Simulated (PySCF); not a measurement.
**C₄H₇BO₂S: density, localisation and related maps**

Input file:

```
{"job": {"kind": "uv", "xc": "PBE0", "basis": "def2-SVPD", "nstates": 8, "ntriplets": 3}, "charge": 0, "multiplicity": 1}
C      2.520805     0.366330     1.137983
C      1.663071     0.279980     0.141344
C      0.202989    -0.030822     0.323010
O     -0.059847    -1.295203    -0.246335
B     -1.187877    -1.648344    -0.857653
S     -2.625134    -0.572819    -0.983510
C     -1.903264     0.895022    -0.123142
O     -0.529332     0.993256    -0.290209
H      2.220635     0.222692     2.162863
H      3.561108     0.583021     0.967858
H      1.955861     0.422605    -0.887449
H     -0.055370    -0.093807     1.398347
H     -1.236875    -2.719795    -1.316019
H     -2.185966     0.825587     0.935333
H     -2.345217     1.780287    -0.578610
```

Launched as:

```sh
OMP_NUM_THREADS=1 python probes_run.py task.json out
```

Geometry: GFN2-xTB.

These are results of PBE0/def2-SVPD, SCF density, gas phase in PySCF 2.14.0, not measurements.

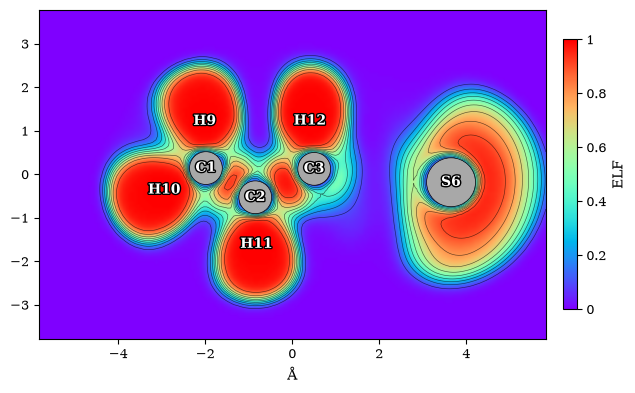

Figure 1. ELF on the plane of atoms H9, C1 and H10. Grey discs cover the atomic cores.

Read the bonding off the picture.

Answer.
- The plane passes through C, S and H nuclei.
- C–C (1.32 Å): the ELF peaks at about 0.90 between the atoms: a multiple bond.
- C–H (1.08 Å): the ELF climbs to about 1 towards the hydrogen, as it does in any bond to H; a covalent bond by its length.
- C–C (1.50 Å): the ELF peaks at about 1 between the atoms, as expected for a shared electron pair.
- The ELF also peaks beside S6, away from the bonds: lone-pair regions.

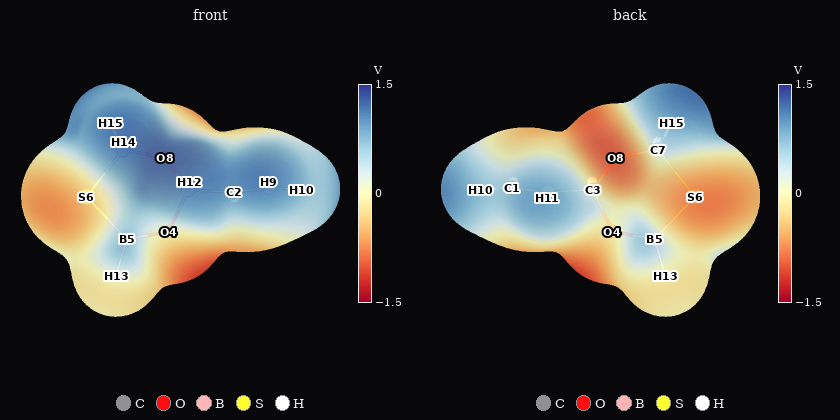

Figure 2. The molecular electrostatic potential painted on the density surface at 0.002 e/bohr³, seen from the front and from behind; red is negative and blue positive.

Where is the surface potential most negative and most positive?

Answer. The most negative region (about −1.1 V, or −25 kcal/mol for a unit charge) lies over O4, the most positive (about +1.2 V, or +28 kcal/mol for a unit charge) over H12 and H14. O4 is a likely acceptor of a hydrogen bond.

Cost: the TDDFT PBE0/def2-SVPD run behind this (15 atoms in its input) took 78 s on one thread of Arm Neoverse V1, with a peak memory of 0.91 GiB. The host was shared with other jobs.
